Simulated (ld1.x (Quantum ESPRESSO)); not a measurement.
# Tellurium: generating and testing an ultrasoft potential, part 2 of 2

Task: generate the file, and judge it by its errors in other configurations, its logarithmic derivatives, its ghosts and its cutoff.

ld1.x (Quantum ESPRESSO) 7.5; PBE, scalar-relativistic. Earlier steps stand in the parts before.

## (3) Transferability test

File Te.test.in:

```
 &input
   title='Te', zed=52., rel=1, dft='PBE', iswitch=2,
   config='[Kr] 4d10 5s1 5p5'
 /
 &test
   file_pseudo='Te.UPF', nconf=8,
   configts(1)='4d10 5s1 5p5',
   configts(2)='4d10 5s2 5p4',
   configts(3)='4d10 5s2 5p3',
   configts(4)='4d10 5s2 5p2',
   configts(5)='4d9 5s2 5p4',
   configts(6)='4d10 5s2 5p0',
   configts(7)='4d10 5s2 5p3.5',
   configts(8)='4d10 5s1 5p4'
 /
```

Launch:

```bash
ld1.x < Te.test.in > Te.test.out
```

Te.test.out, the pseudopotential blocks:

```text
     ---------------------- Testing the pseudopotential ----------------------

     Te
     scalar relativistic calculation

     atomic number is 52.00   valence charge is 16.00
     dft =PBE   lsd =0 sic =0 latt =0  beta=0.20 tr2=1.0E-14
     mesh =1245 r(mesh) =  99.36066 xmin = -7.00 dx = 0.01250

     n l     nl             e AE (Ry)        e PS (Ry)    De AE-PS (Ry)
     3 2     4D   1(10.00)       -3.16026       -3.16031        0.00005
     1 0     5S   1( 1.00)       -1.16552       -1.16553        0.00001
     2 1     5P   1( 5.00)       -0.47804       -0.47804        0.00000

     eps = 4.5E-18  iter =  6

     Etot =  -13588.289507 Ry,   -6794.144754 Ha, -184878.097105 eV
     Etotps =  -217.578769 Ry,    -108.789384 Ha,   -2960.309959 eV

     Ekin =     138.581748 Ry,      69.290874 Ha,    1885.500739 eV
     Encl =    -492.369099 Ry,    -246.184549 Ha,   -6699.022860 eV
     Ehrt =     161.167316 Ry,      80.583658 Ha,    2192.793037 eV
     Ecxc =     -52.932159 Ry,     -26.466079 Ha,    -720.178711 eV
     (Ecc =     -24.676945 Ry,     -12.338473 Ha,    -335.746947 eV)
     Epseu=      27.973425 Ry,      13.986712 Ha,     380.597836 eV

     ---------------------- End of pseudopotential test ----------------------

     ---------------------- Testing the pseudopotential ----------------------

     Te
     scalar relativistic calculation

     atomic number is 52.00   valence charge is 16.00
     dft =PBE   lsd =0 sic =0 latt =0  beta=0.20 tr2=1.0E-14
     mesh =1245 r(mesh) =  99.36066 xmin = -7.00 dx = 0.01250

     n l     nl             e AE (Ry)        e PS (Ry)    De AE-PS (Ry)
     3 2     4D   1(10.00)       -3.06146       -3.05612       -0.00534  !
     1 0     5S   1( 2.00)       -1.11044       -1.10886       -0.00158
     2 1     5P   1( 4.00)       -0.43754       -0.43740       -0.00015

     eps = 9.4E-15  iter = 12

     Etot =  -13588.969734 Ry,   -6794.484867 Ha, -184887.352059 eV
     Etotps =  -218.258332 Ry,    -109.129166 Ha,   -2969.555889 eV
     dEtot_ae =      -0.680227 Ry
     dEtot_ps =      -0.679563 Ry,   Delta E=      -0.000663 Ry

     Ekin =     137.500556 Ry,      68.750278 Ha,    1870.790375 eV
     Encl =    -494.948741 Ry,    -247.474371 Ha,   -6734.120683 eV
     Ehrt =     162.503858 Ry,      81.251929 Ha,    2210.977629 eV
     Ecxc =     -53.056403 Ry,     -26.528201 Ha,    -721.869136 eV
     (Ecc =     -24.676945 Ry,     -12.338473 Ha,    -335.746947 eV)
     Epseu=      29.742397 Ry,      14.871198 Ha,     404.665926 eV

     ---------------------- End of pseudopotential test ----------------------

     ---------------------- Testing the pseudopotential ----------------------

     Te
     scalar relativistic calculation

     atomic number is 52.00   valence charge is 16.00
     dft =PBE   lsd =0 sic =0 latt =0  beta=0.20 tr2=1.0E-14
     mesh =1245 r(mesh) =  99.36066 xmin = -7.00 dx = 0.01250

     n l     nl             e AE (Ry)        e PS (Ry)    De AE-PS (Ry)
     3 2     4D   1(10.00)       -3.72467       -3.72067       -0.00400
     1 0     5S   1( 2.00)       -1.72300       -1.72141       -0.00159
     2 1     5P   1( 3.00)       -1.00564       -1.00541       -0.00023

     eps = 4.7E-15  iter = 10

     Etot =  -13588.254684 Ry,   -6794.127342 Ha, -184877.623306 eV
     Etotps =  -217.543304 Ry,    -108.771652 Ha,   -2959.827438 eV
     dEtot_ae =       0.034824 Ry
     dEtot_ps =       0.035465 Ry,   Delta E=      -0.000641 Ry

     Ekin =     137.324297 Ry,      68.662149 Ha,    1868.392246 eV
     Encl =    -484.228751 Ry,    -242.114376 Ha,   -6588.267789 eV
     Ehrt =     152.488603 Ry,      76.244301 Ha,    2074.713133 eV
     Ecxc =     -52.527664 Ry,     -26.263832 Ha,    -714.675277 eV
     (Ecc =     -24.676945 Ry,     -12.338473 Ha,    -335.746947 eV)
     Epseu=      29.400211 Ry,      14.700105 Ha,     400.010249 eV

     ---------------------- End of pseudopotential test ----------------------

     ---------------------- Testing the pseudopotential ----------------------

     Te
     scalar relativistic calculation

     atomic number is 52.00   valence charge is 16.00
     dft =PBE   lsd =0 sic =0 latt =0  beta=0.20 tr2=1.0E-14
     mesh =1245 r(mesh) =  99.36066 xmin = -7.00 dx = 0.01250

     n l     nl             e AE (Ry)        e PS (Ry)    De AE-PS (Ry)
     3 2     4D   1(10.00)       -4.48250       -4.48038       -0.00211
     1 0     5S   1( 2.00)       -2.40445       -2.40317       -0.00128
     2 1     5P   1( 2.00)       -1.63930       -1.63923       -0.00007

     eps = 9.5E-15  iter = 15

     Etot =  -13586.937253 Ry,   -6793.468626 Ha, -184859.698745 eV
     Etotps =  -216.225708 Ry,    -108.112854 Ha,   -2941.900627 eV
     dEtot_ae =       1.352255 Ry
     dEtot_ps =       1.353061 Ry,   Delta E=      -0.000806 Ry

     Ekin =     137.078081 Ry,      68.539040 Ha,    1865.042298 eV
     Encl =    -471.916728 Ry,    -235.958364 Ha,   -6420.754176 eV
     Ehrt =     141.762117 Ry,      70.881058 Ha,    1928.771859 eV
     Ecxc =     -51.922793 Ry,     -25.961396 Ha,    -706.445586 eV
     (Ecc =     -24.676945 Ry,     -12.338473 Ha,    -335.746947 eV)
     Epseu=      28.773615 Ry,      14.386808 Ha,     391.484978 eV

     ---------------------- End of pseudopotential test ----------------------

     ---------------------- Testing the pseudopotential ----------------------

     Te
     scalar relativistic calculation

     atomic number is 52.00   valence charge is 16.00
     dft =PBE   lsd =0 sic =0 latt =0  beta=0.20 tr2=1.0E-14
     mesh =1245 r(mesh) =  99.36066 xmin = -7.00 dx = 0.01250

     n l     nl             e AE (Ry)        e PS (Ry)    De AE-PS (Ry)
     3 2     4D   1( 9.00)       -4.20658       -4.23112        0.02454  !
     1 0     5S   1( 2.00)       -1.88482       -1.89387        0.00905  !
     2 1     5P   1( 4.00)       -1.11336       -1.11542        0.00206

     eps = 6.9E-15  iter = 17

     Etot =  -13585.349634 Ry,   -6792.674817 Ha, -184838.098092 eV
     Etotps =  -214.628927 Ry,    -107.314463 Ha,   -2920.175313 eV
     dEtot_ae =       2.939873 Ry
     dEtot_ps =       2.949842 Ry,   Delta E=      -0.009969 Ry

     Ekin =     130.152519 Ry,      65.076259 Ha,    1770.815228 eV
     Encl =    -471.417686 Ry,    -235.708843 Ha,   -6413.964369 eV
     Ehrt =     146.825757 Ry,      73.412878 Ha,    1997.666190 eV
     Ecxc =     -51.548616 Ry,     -25.774308 Ha,    -701.354644 eV
     (Ecc =     -24.676945 Ry,     -12.338473 Ha,    -335.746947 eV)
     Epseu=      31.359099 Ry,      15.679550 Ha,     426.662281 eV

     ---------------------- End of pseudopotential test ----------------------

     ---------------------- Testing the pseudopotential ----------------------

     Te
     scalar relativistic calculation

     atomic number is 52.00   valence charge is 16.00
     dft =PBE   lsd =0 sic =0 latt =0  beta=0.20 tr2=1.0E-14
     mesh =1245 r(mesh) =  99.36066 xmin = -7.00 dx = 0.01250

     n l     nl             e AE (Ry)        e PS (Ry)    De AE-PS (Ry)
     3 2     4D   1(10.00)       -6.21646       -6.21765        0.00118
     1 0     5S   1( 2.00)       -3.91293       -3.91364        0.00072
     2 1     5P   1( 0.00)       -3.04765       -3.04940        0.00175

     eps = 2.4E-15  iter = 10

     Etot =  -13582.278844 Ry,   -6791.139422 Ha, -184796.317860 eV
     Etotps =  -211.564802 Ry,    -105.782401 Ha,   -2878.485777 eV
     dEtot_ae =       6.010664 Ry
     dEtot_ps =       6.013966 Ry,   Delta E=      -0.003303 Ry

     Ekin =     136.364824 Ry,      68.182412 Ha,    1855.337943 eV
     Encl =    -443.693549 Ry,    -221.846775 Ha,   -6036.758269 eV
     Ehrt =     119.588415 Ry,      59.794208 Ha,    1627.083280 eV
     Ecxc =     -50.603232 Ry,     -25.301616 Ha,    -688.492047 eV
     (Ecc =     -24.676945 Ry,     -12.338473 Ha,    -335.746947 eV)
     Epseu=      26.778740 Ry,      13.389370 Ha,     364.343315 eV

     ---------------------- End of pseudopotential test ----------------------

     ---------------------- Testing the pseudopotential ----------------------

     Te
     scalar relativistic calculation

     atomic number is 52.00   valence charge is 16.00
     dft =PBE   lsd =0 sic =0 latt =0  beta=0.20 tr2=1.0E-14
     mesh =1245 r(mesh) =  99.36066 xmin = -7.00 dx = 0.01250

     n l     nl             e AE (Ry)        e PS (Ry)    De AE-PS (Ry)
     3 2     4D   1(10.00)       -3.37963       -3.37487       -0.00476
     1 0     5S   1( 2.00)       -1.40661       -1.40499       -0.00162
     2 1     5P   1( 3.50)       -0.71205       -0.71185       -0.00021

     eps = 1.9E-15  iter = 16

     Etot =  -13588.683276 Ry,   -6794.341638 Ha, -184883.454598 eV
     Etotps =  -217.971892 Ry,    -108.985946 Ha,   -2965.658672 eV
     dEtot_ae =      -0.393768 Ry
     dEtot_ps =      -0.393123 Ry,   Delta E=      -0.000645 Ry

     Ekin =     137.421810 Ry,      68.710905 Ha,    1869.718972 eV
     Encl =    -489.814384 Ry,    -244.907192 Ha,   -6664.264199 eV
     Ehrt =     157.617940 Ry,      78.808970 Ha,    2144.501319 eV
     Ecxc =     -52.803944 Ry,     -26.401972 Ha,    -718.434261 eV
     (Ecc =     -24.676945 Ry,     -12.338473 Ha,    -335.746947 eV)
     Epseu=      29.606687 Ry,      14.803343 Ha,     402.819497 eV

     ---------------------- End of pseudopotential test ----------------------

     ---------------------- Testing the pseudopotential ----------------------

     Te
     scalar relativistic calculation

     atomic number is 52.00   valence charge is 16.00
     dft =PBE   lsd =0 sic =0 latt =0  beta=0.20 tr2=1.0E-14
     mesh =1245 r(mesh) =  99.36066 xmin = -7.00 dx = 0.01250

     n l     nl             e AE (Ry)        e PS (Ry)    De AE-PS (Ry)
     3 2     4D   1(10.00)       -3.82493       -3.82738        0.00245
     1 0     5S   1( 1.00)       -1.78038       -1.78088        0.00050
     2 1     5P   1( 4.00)       -1.05093       -1.05102        0.00009

     eps = 4.7E-15  iter =  9

     Etot =  -13587.531278 Ry,   -6793.765639 Ha, -184867.780870 eV
     Etotps =  -216.820325 Ry,    -108.410163 Ha,   -2949.990809 eV
     dEtot_ae =       0.758229 Ry
     dEtot_ps =       0.758443 Ry,   Delta E=      -0.000214 Ry

     Ekin =     138.461755 Ry,      69.230878 Ha,    1883.868153 eV
     Encl =    -481.529938 Ry,    -240.764969 Ha,   -6551.548568 eV
     Ehrt =     151.144270 Ry,      75.572135 Ha,    2056.422549 eV
     Ecxc =     -52.392333 Ry,     -26.196166 Ha,    -712.834005 eV
     (Ecc =     -24.676945 Ry,     -12.338473 Ha,    -335.746947 eV)
     Epseu=      27.495921 Ry,      13.747960 Ha,     374.101061 eV

     ---------------------- End of pseudopotential test ----------------------
```

Energies count from the reference configuration 4d10 5s1 5p5; the error is all-electron less pseudo.

| valence configuration | charge | ΔE all-electron (eV) | error AE − PS (meV) |
| --- | --- | --- | --- |
| 4d10 5s2 5p4 | 0 | -9.255 | -9.0 |
| 4d10 5s2 5p3 | +1 | 0.474 | -8.7 |
| 4d10 5s2 5p2 | +2 | 18.398 | -11 |
| 4d9 5s2 5p4 | +1 | 39.999 | -136 |
| 4d10 5s2 5p0 | +4 | 81.779 | -45 |
| 4d10 5s2 5p3.5 | +0.5 | -5.357 | -8.8 |
| 4d10 5s1 5p4 | +1 | 10.316 | -2.9 |

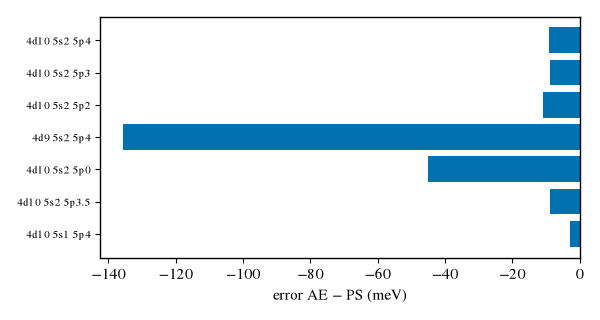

Error of the potential in each test configuration.

## (4) Logarithmic derivatives

Taken from the files of the generation run. The phase is arctan(r·u′/u) with u = r·R, unwrapped, with energies in Ry. A pole is an energy at which the radial function vanishes at the test radius. The pseudo phase is shifted by a multiple of π to meet the all-electron one at the reference energy. Levels narrower than the energy grid can be missing from the poles. The last column is the largest difference on the grid between −1 and +1 Ry.

| channel | radius (bohr) | reference (Ry) | poles AE | poles PS | window around the reference with phases within 0.05 rad (Ry) | largest difference near zero (rad) |
| --- | --- | --- | --- | --- | --- | --- |
| s | 2.29 | -1.17 | 0.73 | 0.73 | the whole range | 0.000 |
| p | 2.29 | -0.48 | 2.31 | 2.31 | the whole range | 0.000 |
| d | 2.29 | -3.16 | -3.08 | -3.08 | the whole range | 0.000 |

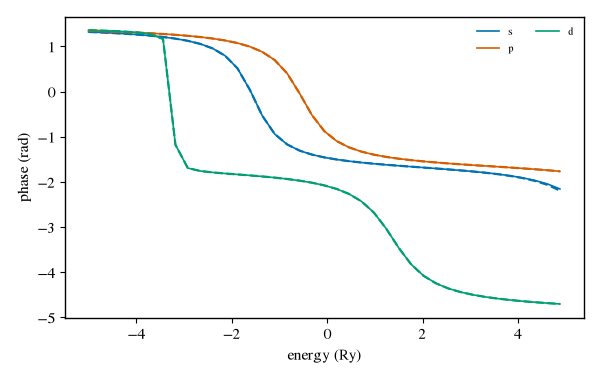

Phases by channel: all-electron solid, pseudo dashed.

## (5) Plane-wave convergence, by spherical Bessel functions

A separate test, outside the generator: the pseudo-atom's Hamiltonian at the reference potential is diagonalised in spherical Bessel functions j_l(qr) that vanish at 20 bohr, with q² up to the cutoff.

All-electron valence levels (Ry): 5s -1.1655, 5p -0.4780, 4d -3.1603. The lowest levels of each channel (Ry) by cutoff; the last column sums, over occupied levels, occupation times the distance from the level at 400 Ry. A positive value at high cutoff is not a bound level.

```tsv
cutoff (Ry)	s #1	s #2	p #1	p #2	d #1	f #1	Σ f·Δε (mRy)
8	-1.1721	-0.0485	-0.4779	0.0245	-0.1504	0.1135	30107.2
18	-27.3258	-1.1650	-0.4780	0.0245	-0.9489	0.1135	22116.2
35	-49.8144	-1.1655	-4.8001	-0.4780	-2.0694	0.1135	10910.5
55	-55.2683	-1.1655	-11.4539	-0.4781	-2.8410	0.1135	3194.0
90	-56.3381	-1.1656	-14.5469	-0.4781	-3.1394	0.1135	210.5
140	-56.4320	-1.1656	-15.0328	-0.4781	-3.1596	0.1135	8.6
230	-56.4361	-1.1656	-15.0630	-0.4781	-3.1603	0.1135	1.1
300	-56.4361	-1.1656	-15.0631	-0.4781	-3.1604	0.1135	0.5
400	-56.4361	-1.1656	-15.0632	-0.4781	-3.1604	0.1135	0.0
```

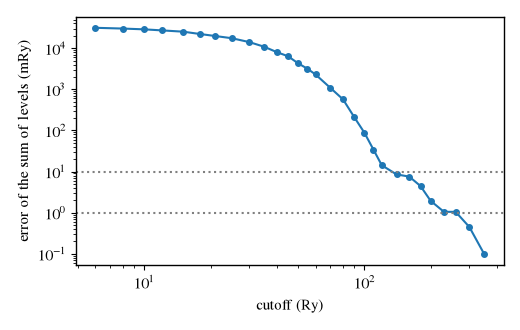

Occupation-weighted error of the valence levels against the cutoff; the dotted lines mark 10 and 1 mRy.

The sum stays within 10 mRy from 140 Ry and within 1 mRy from 300 Ry. The sum leaves out empty levels, which can need more. Ghost test: ghost states, bound below the all-electron valence or empty levels of the same l: s at -767.9 eV, p at -204.9 eV.

## (6) Results

What follows sums up all 2 parts.

```
                                                quantity                             value
               cutoffs for 10 and 1 mRy, occupied levels                 140 Ry and 300 Ry
                                            bound ghosts  s at -767.85 eV, p at -204.94 eV
                            largest test error (AE − PS)         -136 meV, for 4d9 5s2 5p4
largest phase difference near zero energy, channels read                         0.000 rad
         lowest eigenvalue of the overlap (Bessel basis)                         0.191 (s)
               density cutoff estimated by the generator                            536 Ry
```

**Reading.** A bound ghost (s, p) makes it unfit for use: electrons can fall into a state that the atom doesn't have. The worst unpolarised test, 4d9 5s2 5p4, is off by 136 meV on 40.0 eV; by total energies transferability rates as poor. By its cutoff, 140 Ry for the looser tolerance, it is very hard. The slowest occupied level is 4d: taken alone it needs 140 Ry to come within 1 mRy, against 15 Ry for 5s. Near zero energy the phases of the channels with partial waves agree within 0.001 rad. All of this concerns the isolated atom, not yet a solid.

Timing: the run behind this took 1.8 s (wall time) on one thread of Arm Neoverse V1. The machine was shared with other jobs.
